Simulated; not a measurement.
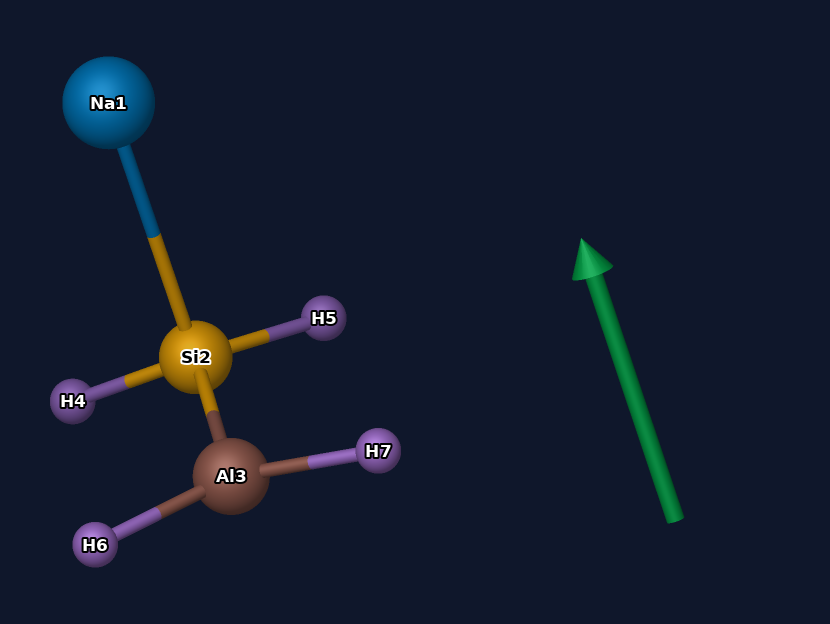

The arrow beside the molecule shows the direction of the dipole moment, from the negative to the positive end (its length means nothing). The computed structure is the end point of a PBE0-D4/def2-TZVP optimisation. No frequency run is at hand to confirm it as a minimum. Level of theory: RKS PBE0-D4/def2-TZVP.

Estimate the dipole moment.

Answer. 6.97 D; it points from the side of Al3, H6, H7 to the side of Na1 (the outermost atoms at the two ends).

The PBE0-D4/def2-TZVP run behind this (7 atoms in its input) needed 28 s on 2 threads of Arm Neoverse V2. The host was shared with other jobs. The program was a development build.
